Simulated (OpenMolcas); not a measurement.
CH4BFO (SMILES OCBF): the HOMO–LUMO gap, rung by rung

CH4BFO: 8 atoms, total charge 0, spin state singlet. SMILES: `OCBF`. The coordinates come from a PBE0-D4/def2-TZVP relaxation. This is one conformer, not always the lowest.

Quantity: the HOMO–LUMO gap, in eV. The values are calculated.

```tsv
level	kind	program	value (eV)	CPU time
HF/def2-SVPD	Hartree–Fock	OpenMolcas	14.59	18 s
PBE/def2-SVPD	GGA	OpenMolcas	5.00	72 s
revPBE/def2-SVPD	GGA	OpenMolcas	5.07	74 s
B3LYP/def2-SVPD	global hybrid	OpenMolcas	7.21	67 s
BHLYP/def2-SVPD	global hybrid	OpenMolcas	10.44	74 s
M06-2X/def2-SVPD	hybrid meta-GGA	OpenMolcas	10.37	91 s
PBE0/def2-SVPD	global hybrid	OpenMolcas	7.73	66 s
B2PLYP/def2-SVPD	double hybrid	OpenMolcas	10.75	56 s
```

The values span 5.00 to 14.59 eV. Orbital gaps aren't excitation energies, and those of double hybrids come from the SCF part alone; they tend to grow with the share of exact exchange. Times are those of the runs behind each value, whatever else they computed, on shared processors: orders of magnitude only.

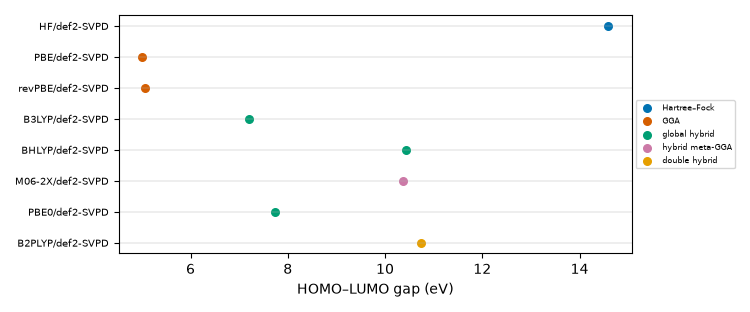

The values of the table, level by level.

Hardware used for the timed runs behind this: one thread of Arm Neoverse V2. The hosts were shared with other jobs.
